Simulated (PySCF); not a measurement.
**C2HO (ethynyloxy radical): UCCSD(T)/cc-pVTZ**

What is the vertical doublet–quartet gap of C2HO (ethynyloxy radical) at UCCSD(T)/cc-pVTZ? The job is set up through a Python script.

The results are computed with PySCF 2.14.0.

1 further run of the same task is left out (set aside as unsound or not needed).

## 1. The molecule

C2HO: 4 atoms, total charge 0, spin state doublet. SMILES: `C#C[O]`. The coordinates come from a PBE0-D4/def2-TZVP relaxation.

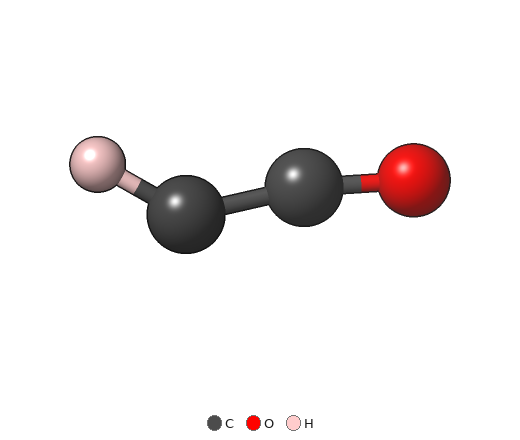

Viewed from a chosen angle; carbon dark grey, oxygen red, hydrogen pink.

## 2. A single-point energy at UCCSD(T)/cc-pVTZ

Contents of start.xyz:

```xyz
4
C2HO
C     -0.562500     0.217400    -0.417800
C      0.342300    -0.396600     0.262400
O      1.068800    -1.106500     0.836800
H     -0.793100     1.225500    -0.701600
```

Contents of calc.py:

```python
from pyscf import gto, scf, cc

system = gto.Mole()
system.atom = 'start.xyz'
system.spin = 1
system.verbose = 4
system.basis = 'cc-pvtz'
system.max_memory = 1860
system.build()

myscf = scf.UHF(system)
myscf.conv_tol = 1e-10
myscf.kernel()
if not myscf.converged:
    myscf = myscf.newton().run(myscf.mo_coeff, myscf.mo_occ)

mycc = cc.CCSD(myscf, frozen=3)
mycc.kernel()
e_t = mycc.ccsd_t()
etot = mycc.e_tot + e_t
print('Final energy', etot)
```

Command:

```
$ OMP_NUM_THREADS=1 python calc.py
```

What it wrote:

```text
PySCF version 2.14.0

[INPUT] num. atoms = 4
[INPUT] num. electrons = 21
[INPUT] charge = 0
[INPUT] spin (= nelec alpha-beta = 2S) = 1
[INPUT] symmetry False subgroup None
[INPUT] Mole.unit = angstrom
[INPUT] Symbol           X                Y                Z      unit          X                Y                Z       unit  Magmom
[INPUT]  1 C     -0.562500000000   0.217400000000  -0.417800000000 AA   -1.062970945068   0.410826459480  -0.789527574843 Bohr   0.0
[INPUT]  2 C      0.342300000000  -0.396600000000   0.262400000000 AA    0.646853252439  -0.749465381003   0.495864135086 Bohr   0.0
[INPUT]  3 O      1.068800000000  -1.106500000000   0.836800000000 AA    2.019739281935  -2.090981956831   1.581322821036 Bohr   0.0
[INPUT]  4 H     -0.793100000000   1.225500000000  -0.701600000000 AA   -1.498741789393   2.315859365654  -1.325831848995 Bohr   0.0

nuclear repulsion = 52.6043096333968
number of shells = 33
number of NR pGTOs = 142
number of NR cGTOs = 104
basis = cc-pvtz
ecp = {}

[... 105 lines left out ...]
converged SCF energy = -151.140594896419  <S^2> = 0.81155669  2S+1 = 2.0606375
[... 12 lines left out ...]
Init t2, MP2 energy = -0.501426767026207
[... 17 lines left out ...]
UCCSD converged
[... 2 lines left out ...]
Final energy -151.68042670948313
```

Run time: 3.5 min. Hardware: 1 thread of Arm Neoverse V1, shared host; peak memory 4.7 GiB.

## 3. The quartet

Contents of run.py:

```python
from pyscf import gto, scf, cc

system = gto.M(
    atom='C -0.562500 0.217400 -0.417800; C 0.342300 -0.396600 0.262400; O 1.068800 -1.106500 0.836800; H -0.793100 1.225500 -0.701600',
    max_memory=1860,
    basis='cc-pvtz',
    verbose=4,
    spin=3,
)

hf = scf.UHF(system)
hf.conv_tol = 1e-10
hf.kernel()
if not hf.converged:
    hf = hf.newton().run(hf.mo_coeff, hf.mo_occ)

mycc = cc.CCSD(hf, frozen=3)
mycc.kernel()
e_t = mycc.ccsd_t()
etot = mycc.e_tot + e_t
print('E(%s) = %.9f' % ('CCSD(T)', etot))
```

Command:

```
$ OMP_NUM_THREADS=1 python run.py
```

What it wrote:

```text
PySCF version 2.14.0

[INPUT] num. atoms = 4
[INPUT] num. electrons = 21
[INPUT] charge = 0
[INPUT] spin (= nelec alpha-beta = 2S) = 3
[INPUT] symmetry False subgroup None
[INPUT] Mole.unit = angstrom
[INPUT] Symbol           X                Y                Z      unit          X                Y                Z       unit  Magmom
[INPUT]  1 C     -0.562500000000   0.217400000000  -0.417800000000 AA   -1.062970945068   0.410826459480  -0.789527574843 Bohr   0.0
[INPUT]  2 C      0.342300000000  -0.396600000000   0.262400000000 AA    0.646853252439  -0.749465381003   0.495864135086 Bohr   0.0
[INPUT]  3 O      1.068800000000  -1.106500000000   0.836800000000 AA    2.019739281935  -2.090981956831   1.581322821036 Bohr   0.0
[INPUT]  4 H     -0.793100000000   1.225500000000  -0.701600000000 AA   -1.498741789393   2.315859365654  -1.325831848995 Bohr   0.0

nuclear repulsion = 52.6043096333968
number of shells = 33
number of NR pGTOs = 142
number of NR cGTOs = 104
basis = cc-pvtz
ecp = {}

[... 20 lines left out ...]
WARN: HOMO 0.0982019999040933 >= LUMO -0.236655950325872
[... 74 lines left out ...]
converged SCF energy = -151.004663634852  <S^2> = 3.8102654  2S+1 = 4.0300201
[... 12 lines left out ...]
Init t2, MP2 energy = -0.457976221665672
[... 19 lines left out ...]
UCCSD converged
[... 2 lines left out ...]
E(CCSD(T)) = -151.503847818
```

It took 3.7 min on 1 thread of Arm Neoverse V1, shared host; peak memory 4.7 GiB.

## 4. Results

At UCCSD(T)/cc-pVTZ, 3 core orbitals frozen:

| quantity | value |
| --- | --- |
| doublet: total energy | -151.68043 Eh |
| doublet: dipole moment (Hartree–Fock density) | 1.85 D |
| doublet: HOMO energy (Hartree–Fock orbitals) (highest over α and β) | -10.14 eV |
| doublet: LUMO energy (Hartree–Fock orbitals) (lowest over α and β) | 0.53 eV |
| doublet: correlation energy (3 core orbitals frozen) | -539.8 mEh |
| doublet: (T) correction | -25.93 mEh |
| doublet: ⟨S²⟩ of the reference determinant | 0.812 |
| doublet: T1 diagnostic | 0.023 |
| quartet: total energy | -151.50385 Eh |
| quartet: dipole moment (Hartree–Fock density) | 2.38 D |
| quartet: HOMO energy (Hartree–Fock orbitals) (highest over α and β) | -6.24 eV |
| quartet: LUMO energy (Hartree–Fock orbitals) (lowest over α and β) | 0.66 eV |
| quartet: correlation energy (3 core orbitals frozen) | -499.2 mEh |
| quartet: (T) correction | -21.03 mEh |
| quartet: ⟨S²⟩ of the reference determinant | 3.810 |
| quartet: T1 diagnostic | 0.024 |
| vertical energy of the quartet above the doublet | 4.805 eV |

What this shows: At this shape the quartet lies 4.80 eV (111 kcal/mol) above the doublet. The triples (doublet) make up 4.8 % of the correlation energy. The triples (quartet) make up 4.2 % of the correlation energy.
